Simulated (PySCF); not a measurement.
# CH9NSi3: core binding energies at several levels of theory

How much do the core binding energies of CH9NSi3 (`[H]/N=C/[SiH]([SiH3])[SiH3]`) depend on the level of theory, and what does each level cost?

Programs: PySCF 2.14.0, with density-fitted response routines of our own. Each step states its level of theory. These are calculated values for one molecule in the gas phase, unless marked as measured. Atoms are numbered from 0 throughout.

### 1 Starting geometry

14 atoms, charge 0, multiplicity 1; geometry from: GFN2-xTB. The atoms were then displaced at random by about 0.01 Å, so the start is not that level's minimum.

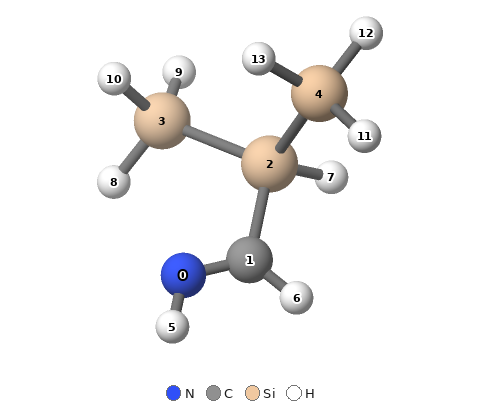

As it starts; nitrogen blue, carbon grey, silicon light orange, hydrogen white, atoms numbered.

### 2 Optimising the geometry at PBE0-D3(BJ)/def2-SVP

The job: settings as JSON, then the geometry in Å.

```
{"job": {"xc": "PBE0", "basis": "def2-SVP", "d3": "d3bj", "grid": 1, "shake": 0.01, "kind": "geom"}, "charge": 0, "multiplicity": 1}
N     -1.820070    -1.074930     0.979420
C     -1.158280    -1.327750    -0.044600
Si     0.025950     0.004050    -0.686410
Si    -0.737140     2.060790     0.024450
Si     2.163440    -0.677980    -0.005740
H     -2.460130    -1.782140     1.319740
H     -1.187230    -2.302420    -0.549270
H     -0.021440    -0.150090    -2.154100
H     -2.226100     2.125450     0.182030
H     -0.395330     3.113590    -0.910260
H     -0.190930     2.441060     1.322060
H      2.366550    -2.124610     0.027490
H      3.181800    -0.120030    -0.879240
H      2.451770    -0.200070     1.366670
```

Launch:

```bash
OMP_NUM_THREADS=1 python probes_run.py task.json out
```

The driver reads the jobs from task.json and runs them one after another.

What it wrote:

```text
step   0  E = -965.88372824  max force = 0.031225
step   1  E = -965.89167857  max force = 0.003296
step   2  E = -965.89202442  max force = 0.003430
step   3  E = -965.89228557  max force = 0.001995
step   4  E = -965.89241071  max force = 0.000857
step   5  E = -965.89279299  max force = 0.004245
step   6  E = -965.89299361  max force = 0.004242
step   7  E = -965.89316299  max force = 0.001694
step   8  E = -965.89325731  max force = 0.001618
step   9  E = -965.89330033  max force = 0.001461
step  10  E = -965.89333077  max force = 0.000849
step  11  E = -965.89334051  max force = 0.000336
optimisation converged
```

Wall time 77 s (1 thread of Arm Neoverse V2, shared host); peak memory 0.49 GiB.

Step by step:

| step | energy from step 0 (eV) | largest force component (eV/Å) |
| --- | --- | --- |
| 0 | 0.0000 | 1.6057 |
| 1 | -0.2163 | 0.1695 |
| 2 | -0.2258 | 0.1764 |
| 3 | -0.2329 | 0.1026 |
| 4 | -0.2363 | 0.0441 |
| 5 | -0.2467 | 0.2183 |
| 6 | -0.2521 | 0.2181 |
| 7 | -0.2567 | 0.0871 |
| 8 | -0.2593 | 0.0832 |
| 9 | -0.2605 | 0.0751 |
| 10 | -0.2613 | 0.0437 |
| 11 | -0.2616 | 0.0173 |

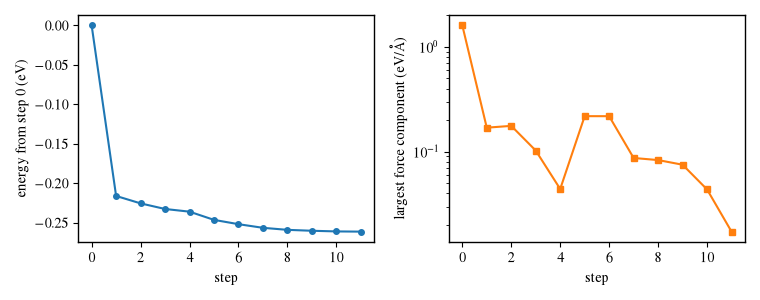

Energy and largest force along the relaxation.

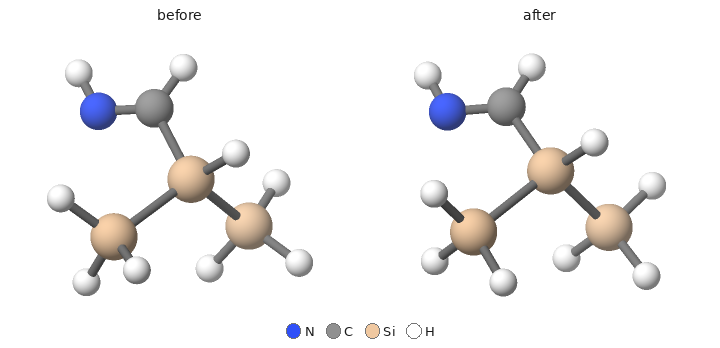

Before and after, at one scale.

Distances of close pairs at the start and the end, largest changes first:

| bond | before (Å) | after (Å) | change (Å) |
| --- | --- | --- | --- |
| Si3–H9 | 1.449 | 1.498 | +0.049 |
| Si4–H12 | 1.453 | 1.496 | +0.043 |
| Si4–H11 | 1.461 | 1.497 | +0.036 |
| Si2–Si3 | 2.306 | 2.342 | +0.035 |
| Si3–H10 | 1.458 | 1.493 | +0.034 |
| N0–C1 | 1.245 | 1.273 | +0.028 |
| Si2–H7 | 1.477 | 1.500 | +0.024 |
| N0–H5 | 1.013 | 1.028 | +0.015 |

The end geometry stands in the next job.

| at the end point | value |
| --- | --- |
| point group (found at 0.08 Å tolerance) | C1 |
| rotational constants (GHz, main isotopes) | 2.449, 1.639, 1.127 |
| dipole moment (D) | 1.93 |

### 3 X-ray photoelectron lines: SCAN, X2C

The job: settings as JSON, then the geometry in Å.

```
{"job": {"kind": "xps"}, "charge": 0, "multiplicity": 1}
N     -1.964716    -0.888652     1.013819
C     -1.179638    -1.357743     0.128036
Si    -0.013041    -0.126179    -0.735507
Si    -0.723430     1.978034     0.006403
Si     2.203693    -0.573130    -0.103789
H     -2.543866    -1.625308     1.435370
H     -1.148742    -2.435559    -0.138009
H     -0.121152    -0.298735    -2.221680
H     -2.165038     2.192679    -0.316584
H      0.081394     3.044824    -0.669915
H     -0.501448     2.088486     1.478267
H      2.579734    -1.985915    -0.424355
H      3.136821     0.345980    -0.826074
H      2.357915    -0.359275     1.368216
```

With the program's defaults for keys left out, this is: delta-SCF UKS SCAN, pcX-2 on the ionised atom, pcseg-1 elsewhere, spin-free X2C.

What it wrote:

```text
ground state, core basis on atom 0 (N), 158 functions
  cycle   1  E = -968.29848718  |g| = 3.49e-01
  cycle   2  E = -968.22924099  |g| = 6.42e-01
  cycle   3  E = -968.32492886  |g| = 1.38e-01
  cycle   4  E = -968.32903359  |g| = 4.78e-02
  cycle   5  E = -968.32967324  |g| = 8.30e-03
  cycle   6  E = -968.32969325  |g| = 2.70e-03
  cycle   7  E = -968.32969584  |g| = 7.63e-04
  cycle   8  E = -968.32969526  |g| = 1.50e-04
  E(ground) = -968.42792601 Eh
hole in N 1s of atom 0
  cycle   1  E = -952.73574773  |g| = 1.85e+00
  cycle   2  E = -951.21790974  |g| = 2.31e+00
  cycle   3  E = -953.16855808  |g| = 6.53e-01
  cycle   4  E = -953.17095532  |g| = 6.34e-01
  cycle   5  E = -953.44826111  |g| = 1.13e-01
  cycle   6  E = -953.45908649  |g| = 2.80e-02
  cycle   7  E = -953.45975584  |g| = 8.63e-03
  cycle   8  E = -953.45981514  |g| = 4.20e-03
  cycle   9  E = -953.45982592  |g| = 1.31e-03
  cycle  10  E = -953.45982636  |g| = 6.28e-04
  cycle  11  E = -953.45982857  |g| = 2.21e-04
  E(ion) = -953.55704722 Eh   <S^2> = 0.7781   hole on atom = 1.000   binding energy = 404.657 eV
ground state, core basis on atom 1 (C), 158 functions
  cycle   1  E = -968.32017193  |g| = 5.93e-02
  cycle   2  E = -968.31970552  |g| = 4.98e-02
  cycle   3  E = -968.31967940  |g| = 5.00e-02
  cycle   4  E = -968.32027783  |g| = 3.49e-03
  cycle   5  E = -968.32028246  |g| = 5.51e-04
  cycle   6  E = -968.32028309  |g| = 1.57e-04
  E(ground) = -968.41957156 Eh
hole in C 1s of atom 1
  cycle   1  E = -957.02458959  |g| = 1.50e+00
  cycle   2  E = -954.61467134  |g| = 2.31e+00
  cycle   3  E = -957.29657551  |g| = 6.76e-01
  cycle   4  E = -957.39376151  |g| = 6.47e-01
  cycle   5  E = -957.58080234  |g| = 2.12e-01
  cycle   6  E = -957.60570517  |g| = 4.78e-02
  cycle   7  E = -957.60773811  |g| = 1.53e-02
  cycle   8  E = -957.60811670  |g| = 9.51e-03
  cycle   9  E = -957.60836509  |g| = 7.28e-03
  cycle  10  E = -957.60859422  |g| = 4.79e-03
  cycle  11  E = -957.60863882  |g| = 2.71e-03
  cycle  12  E = -957.60865776  |g| = 1.20e-03
  cycle  13  E = -957.60866253  |g| = 6.32e-04
  cycle  14  E = -957.60866124  |g| = 2.56e-04
  E(ion) = -957.70634521 Eh   <S^2> = 0.8647   hole on atom = 1.000   binding energy = 291.522 eV
ground state, core basis on atom 2 (Si), 169 functions
  cycle   1  E = -968.40984212  |g| = 2.86e-01
  cycle   2  E = -968.40950359  |g| = 5.08e-02
  cycle   3  E = -968.40719098  |g| = 1.07e-01
  cycle   4  E = -968.40999882  |g| = 1.12e-02
  cycle   5  E = -968.41001804  |g| = 2.43e-03
  cycle   6  E = -968.41001860  |g| = 2.26e-04
  E(ground) = -968.46762713 Eh
hole in Si 1s of atom 2
  cycle   1  E = -899.48679987  |g| = 4.35e+00
  cycle   2  E = -899.16693262  |g| = 2.32e+00
  cycle   3  E = -899.62893706  |g| = 1.17e+00
  cycle   4  E = -900.35427899  |g| = 6.41e-01
  cycle   5  E = -900.51468811  |g| = 3.25e-01
  cycle   6  E = -900.57016802  |g| = 4.01e-02
  cycle   7  E = -900.57100690  |g| = 1.86e-02
  cycle   8  E = -900.57121162  |g| = 6.24e-03
  cycle   9  E = -900.57123577  |g| = 1.63e-03
  cycle  10  E = -900.57123544  |g| = 5.41e-04
  cycle  11  E = -900.57123699  |g| = 3.21e-04
  E(ion) = -900.63644367 Eh   <S^2> = 0.7528   hole on atom = 1.000   binding energy = 1845.781 eV
hole in Si 2p of atom 2
  cycle   1  E = -964.14438865  |g| = 1.24e+00
  cycle   2  E = -963.69158775  |g| = 1.34e+00
  cycle   3  E = -964.33595320  |g| = 5.11e-01
  cycle   4  E = -964.45098771  |g| = 2.86e-01
  cycle   5  E = -964.48643204  |g| = 8.58e-02
  cycle   6  E = -964.49104947  |g| = 1.41e-02
  cycle   7  E = -964.49114299  |g| = 7.13e-03
  cycle   8  E = -964.49117380  |g| = 1.32e-03
  cycle   9  E = -964.49117747  |g| = 7.22e-04
  cycle  10  E = -964.49117854  |g| = 3.97e-04
  E(ion) = -964.56008652 Eh   <S^2> = 0.7528   hole on atom = 1.002   binding energy = 106.330 eV
  2p3/2 = 106.113 eV   2p1/2 = 106.736 eV
ground state, core basis on atom 3 (Si), 169 functions
  cycle   1  E = -968.40863179  |g| = 2.87e-01
  cycle   2  E = -968.40870755  |g| = 3.41e-02
  cycle   3  E = -968.40863274  |g| = 3.03e-02
  cycle   4  E = -968.40877299  |g| = 1.68e-02
  cycle   5  E = -968.40884103  |g| = 2.88e-03
  cycle   6  E = -968.40884355  |g| = 1.77e-04
  E(ground) = -968.46660035 Eh
hole in Si 1s of atom 3
  cycle   1  E = -899.49159078  |g| = 4.35e+00
  cycle   2  E = -899.53163403  |g| = 2.13e+00
  cycle   3  E = -900.16956225  |g| = 7.31e-01
  cycle   4  E = -900.50769927  |g| = 2.80e-01
  cycle   5  E = -900.54534921  |g| = 1.87e-01
  cycle   6  E = -900.56115153  |g| = 6.27e-02
  cycle   7  E = -900.56284642  |g| = 1.70e-02
  cycle   8  E = -900.56301173  |g| = 5.24e-03
  cycle   9  E = -900.56302709  |g| = 1.88e-03
  cycle  10  E = -900.56303001  |g| = 3.40e-04
  E(ion) = -900.62850650 Eh   <S^2> = 0.7526   hole on atom = 1.000   binding energy = 1845.969 eV
hole in Si 2p of atom 3
  cycle   1  E = -964.15004143  |g| = 1.23e+00
  cycle   2  E = -963.98895670  |g| = 1.09e+00
  cycle   3  E = -964.44226858  |g| = 2.29e-01
  cycle   4  E = -964.47672572  |g| = 1.12e-01
  cycle   5  E = -964.48028885  |g| = 9.26e-02
  cycle   6  E = -964.48447128  |g| = 1.39e-02
  cycle   7  E = -964.48456501  |g| = 5.14e-03
  cycle   8  E = -964.48457929  |g| = 1.61e-03
  cycle   9  E = -964.48458085  |g| = 3.19e-04
  E(ion) = -964.55379633 Eh   <S^2> = 0.7527   hole on atom = 1.002   binding energy = 106.473 eV
  2p3/2 = 106.261 eV   2p1/2 = 106.884 eV
```

Run time: 43 s. Hardware: 1 thread of Arm Neoverse V2, shared host; peak memory 0.7 GiB.

Binding energies by hole, beside the orbital energy of the ground state; the difference holds orbital relaxation and, for a density functional, its self-interaction error:

| hole | stands for | environment | ΔSCF (eV; 2p as the shell's mean) | −ε (eV) | ⟨S²⟩ |
| --- | --- | --- | --- | --- | --- |
| N1s on N0 | N0 | imine nitrogen | 404.66 | 386.2 | 0.778 |
| C1s on C1 | C1 | C=N carbon | 291.52 (doubtful) | 275.0 | 0.865 |
| Si1s on Si2 | Si2 | silicon bonded to C, 2 Si, H | 1845.78 | 1793.3 | 0.753 |
| Si2p on Si2 | Si2 | silicon bonded to C, 2 Si, H | 106.32 | 96.1 | 0.753 |
| Si1s on Si3 | Si3, Si4 | silicon bonded to Si, 3 H | 1845.97 | 1793.1 | 0.753 |
| Si2p on Si3 | Si3, Si4 | silicon bonded to Si, 3 H | 106.47 | 96.0 | 0.753 |

Each hole run stands for the others of its class of like atoms.

Doubtful: the ion did not converge, its hole moved, or its ⟨S²⟩ is well above 0.75.

With the spin-orbit splitting: Si2 2p3/2 106.11, 2p1/2 106.74 eV; Si3 2p3/2 106.26, 2p1/2 106.88 eV. The table gives each 2p level as the mean over the whole 2p shell (two parts 2p3/2, one part 2p1/2), which differs a little from the single hole in the log.

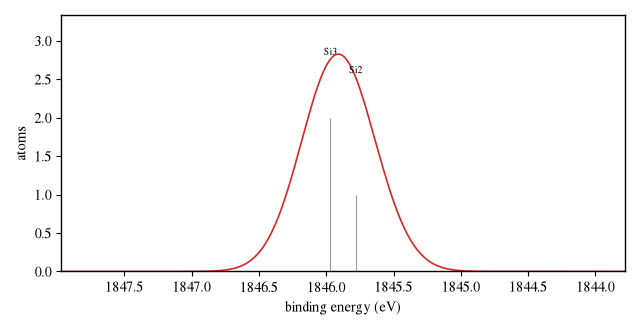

The Si1s photoelectron lines, weighted by the number of atoms. Lines are broadened to a width of 0.60 eV (Gaussian).

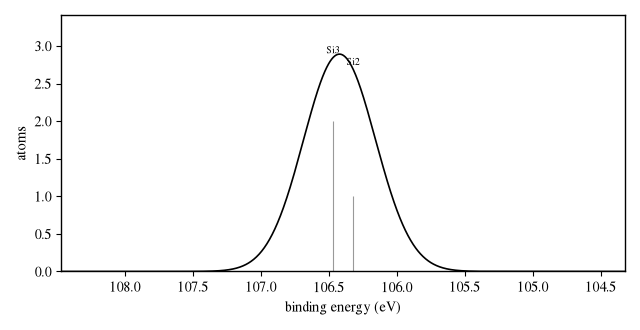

The Si2p photoelectron lines, weighted by the number of atoms. Lines are broadened to a width of 0.60 eV (Gaussian).

### 4 Core-electron binding energies: B3LYP, X2C

Settings changed since step 3:

```diff
@@ -1,2 +1,2 @@
-{"job": {"kind": "xps"}, "charge": 0, "multiplicity": 1}
+{"job": {"kind": "xps", "xc": "B3LYP"}, "charge": 0, "multiplicity": 1}
 N     -1.964716    -0.888652     1.013819
```

Method: delta-SCF UKS B3LYP, pcX-2 on the ionised atom, pcseg-1 elsewhere, spin-free X2C.

What it wrote:

```text
ground state, core basis on atom 0 (N), 158 functions
  cycle   1  E = -968.42652145  |g| = 3.52e-01
  cycle   2  E = -968.36255573  |g| = 6.39e-01
  cycle   3  E = -968.45610258  |g| = 8.21e-02
  cycle   4  E = -968.45739389  |g| = 3.87e-02
  cycle   5  E = -968.45778994  |g| = 4.73e-03
  cycle   6  E = -968.45779473  |g| = 8.24e-04
  cycle   7  E = -968.45779532  |g| = 3.12e-04
  E(ground) = -968.45777929 Eh
hole in N 1s of atom 0
  cycle   1  E = -952.87148447  |g| = 1.86e+00
  cycle   2  E = -951.56687038  |g| = 2.28e+00
  cycle   3  E = -953.38091966  |g| = 5.59e-01
  cycle   4  E = -953.43254106  |g| = 4.75e-01
  cycle   5  E = -953.58162898  |g| = 8.56e-02
  cycle   6  E = -953.58607772  |g| = 2.27e-02
  cycle   7  E = -953.58637912  |g| = 5.73e-03
  cycle   8  E = -953.58640682  |g| = 1.62e-03
  cycle   9  E = -953.58640955  |g| = 5.88e-04
  cycle  10  E = -953.58640969  |g| = 2.78e-04
  E(ion) = -953.58632880 Eh   <S^2> = 0.7660   hole on atom = 1.000   binding energy = 404.673 eV
ground state, core basis on atom 1 (C), 158 functions
  cycle   1  E = -968.44872619  |g| = 4.65e-02
  cycle   2  E = -968.44832059  |g| = 4.84e-02
  cycle   3  E = -968.44870317  |g| = 2.63e-02
  cycle   4  E = -968.44885409  |g| = 4.38e-03
  cycle   5  E = -968.44885846  |g| = 1.47e-04
  E(ground) = -968.44882825 Eh
hole in C 1s of atom 1
  cycle   1  E = -957.15909858  |g| = 1.51e+00
  cycle   2  E = -955.12391971  |g| = 2.22e+00
  cycle   3  E = -957.48866460  |g| = 6.24e-01
  cycle   4  E = -957.61366614  |g| = 5.18e-01
  cycle   5  E = -957.72291548  |g| = 1.35e-01
  cycle   6  E = -957.73117392  |g| = 1.76e-02
  cycle   7  E = -957.73144171  |g| = 5.76e-03
  cycle   8  E = -957.73151113  |g| = 3.28e-03
  cycle   9  E = -957.73155089  |g| = 2.01e-03
  cycle  10  E = -957.73157746  |g| = 1.27e-03
  cycle  11  E = -957.73157762  |g| = 3.72e-04
  E(ion) = -957.73154936 Eh   <S^2> = 0.7834   hole on atom = 1.000   binding energy = 291.632 eV
ground state, core basis on atom 2 (Si), 169 functions
  cycle   1  E = -968.51051837  |g| = 1.61e-01
  cycle   2  E = -968.51056774  |g| = 3.06e-02
  cycle   3  E = -968.51055667  |g| = 2.34e-02
  cycle   4  E = -968.51063830  |g| = 1.07e-02
  cycle   5  E = -968.51066289  |g| = 1.57e-03
  cycle   6  E = -968.51066392  |g| = 1.65e-04
  E(ground) = -968.51068425 Eh
hole in Si 1s of atom 2
  cycle   1  E = -899.62635558  |g| = 4.39e+00
  cycle   2  E = -899.68318499  |g| = 2.16e+00
  cycle   3  E = -900.25818437  |g| = 8.76e-01
  cycle   4  E = -900.60201195  |g| = 5.07e-01
  cycle   5  E = -900.70937046  |g| = 2.12e-01
  cycle   6  E = -900.73172520  |g| = 1.79e-02
  cycle   7  E = -900.73186944  |g| = 9.85e-03
  cycle   8  E = -900.73192786  |g| = 1.28e-03
  cycle   9  E = -900.73192782  |g| = 3.87e-04
  E(ion) = -900.73202136 Eh   <S^2> = 0.7519   hole on atom = 1.000   binding energy = 1844.351 eV
hole in Si 2p of atom 2
  cycle   1  E = -964.25393795  |g| = 1.23e+00
  cycle   2  E = -964.07218057  |g| = 1.16e+00
  cycle   3  E = -964.54347918  |g| = 3.33e-01
  cycle   4  E = -964.58835166  |g| = 2.00e-01
  cycle   5  E = -964.60504327  |g| = 5.24e-02
  cycle   6  E = -964.60665835  |g| = 7.33e-03
  cycle   7  E = -964.60668856  |g| = 1.60e-03
  cycle   8  E = -964.60669027  |g| = 4.86e-04
  E(ion) = -964.60675903 Eh   <S^2> = 0.7525   hole on atom = 1.002   binding energy = 106.231 eV
  2p3/2 = 106.030 eV   2p1/2 = 106.648 eV
ground state, core basis on atom 3 (Si), 169 functions
  cycle   1  E = -968.51016742  |g| = 1.63e-01
  cycle   2  E = -968.51024668  |g| = 3.23e-02
  cycle   3  E = -968.51025376  |g| = 2.20e-02
  cycle   4  E = -968.51031509  |g| = 1.20e-02
  cycle   5  E = -968.51034580  |g| = 1.21e-03
  cycle   6  E = -968.51034758  |g| = 8.86e-05
  E(ground) = -968.51047059 Eh
hole in Si 1s of atom 3
  cycle   1  E = -899.63184734  |g| = 4.39e+00
  cycle   2  E = -899.96679767  |g| = 2.00e+00
  cycle   3  E = -900.54023095  |g| = 5.56e-01
  cycle   4  E = -900.68870814  |g| = 2.35e-01
  cycle   5  E = -900.71391164  |g| = 1.41e-01
  cycle   6  E = -900.72300378  |g| = 1.55e-02
  cycle   7  E = -900.72311433  |g| = 5.35e-03
  cycle   8  E = -900.72313061  |g| = 1.11e-03
  cycle   9  E = -900.72313174  |g| = 2.63e-04
  E(ion) = -900.72325812 Eh   <S^2> = 0.7519   hole on atom = 1.000   binding energy = 1844.584 eV
hole in Si 2p of atom 3
  cycle   1  E = -964.25951927  |g| = 1.22e+00
  cycle   2  E = -964.25762731  |g| = 9.85e-01
  cycle   3  E = -964.58394713  |g| = 1.48e-01
  cycle   4  E = -964.59498036  |g| = 9.75e-02
  cycle   5  E = -964.59882713  |g| = 5.22e-02
  cycle   6  E = -964.60011571  |g| = 5.52e-03
  cycle   7  E = -964.60013114  |g| = 1.31e-03
  cycle   8  E = -964.60013133  |g| = 5.80e-04
  cycle   9  E = -964.60013210  |g| = 1.40e-04
  E(ion) = -964.60028574 Eh   <S^2> = 0.7528   hole on atom = 1.002   binding energy = 106.402 eV
  2p3/2 = 106.186 eV   2p1/2 = 106.804 eV
```

It took 54 s on 1 thread of Arm Neoverse V2, shared host; peak memory 0.73 GiB.

Binding energies by hole, beside the orbital energy of the ground state; the difference holds orbital relaxation and, for a density functional, its self-interaction error:

| hole | stands for | environment | ΔSCF (eV; 2p as the shell's mean) | −ε (eV) | ⟨S²⟩ |
| --- | --- | --- | --- | --- | --- |
| N1s on N0 | N0 | imine nitrogen | 404.67 | 390.0 | 0.766 |
| C1s on C1 | C1 | C=N carbon | 291.63 | 278.3 | 0.783 |
| Si1s on Si2 | Si2 | silicon bonded to C, 2 Si, H | 1844.35 | 1802.8 | 0.752 |
| Si2p on Si2 | Si2 | silicon bonded to C, 2 Si, H | 106.24 | 98.7 | 0.753 |
| Si1s on Si3 | Si3, Si4 | silicon bonded to Si, 3 H | 1844.58 | 1802.6 | 0.752 |
| Si2p on Si3 | Si3, Si4 | silicon bonded to Si, 3 H | 106.39 | 98.6 | 0.753 |

Each hole run stands for the others of its class of like atoms.

With the spin-orbit splitting: Si2 2p3/2 106.03, 2p1/2 106.65 eV; Si3 2p3/2 106.19, 2p1/2 106.80 eV. The table gives each 2p level as the mean over the whole 2p shell (two parts 2p3/2, one part 2p1/2), which differs a little from the single hole in the log.

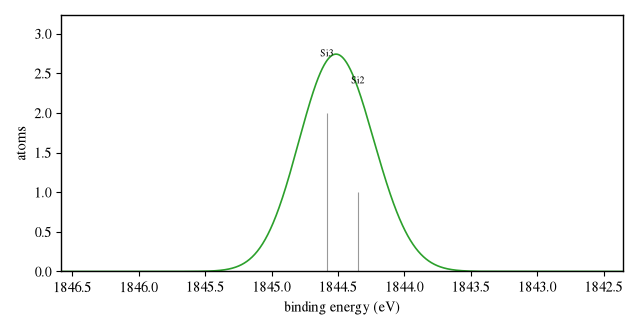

The Si1s photoelectron lines, weighted by the number of atoms. Lines are broadened to a width of 0.60 eV (Gaussian).

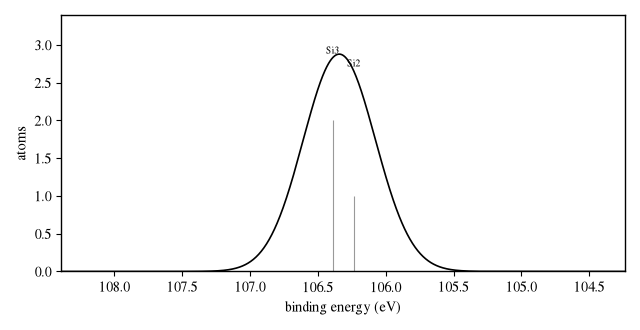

The Si2p photoelectron lines, weighted by the number of atoms. Lines are broadened to a width of 0.60 eV (Gaussian).

[end of part 1 of 4]
